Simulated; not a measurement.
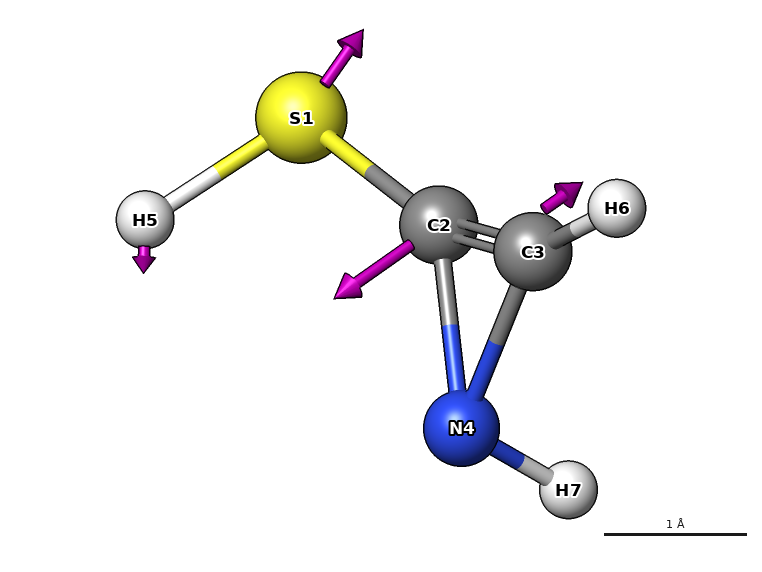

Arrows show the forces on the atoms, 1 Å of arrow for 1 eV/Å; forces under a tenth of the largest aren't drawn. Level of theory: PBE0-D4/def2-TZVP.

Q: On which atom is the force largest, and how large is it?

A: On C2: 0.71 eV/Å.

Q: Which bond do the forces act along most?

A: S1–H5, now 1.345 Å: the forces push its atoms apart, so a first step downhill lengthens it.

List the force components in the frame of the picture (x right, y up, z towards the viewer), in eV/Å.

| atom | Fx | Fy | Fz |
| --- | --- | --- | --- |
| S1 | 0.28 | 0.40 | −0.13 |
| C2 | −0.55 | −0.39 | 0.23 |
| C3 | 0.28 | 0.20 | −0.13 |
| N4 | 0.00 | 0.00 | 0.00 |
| H5 | −0.01 | −0.20 | 0.03 |
| H6 | 0.00 | 0.00 | 0.00 |
| H7 | 0.00 | 0.00 | 0.00 |

The run behind this (7 atoms in its input) needed 21 s of wall time on 2 threads (processor not recorded). The program was a development build.
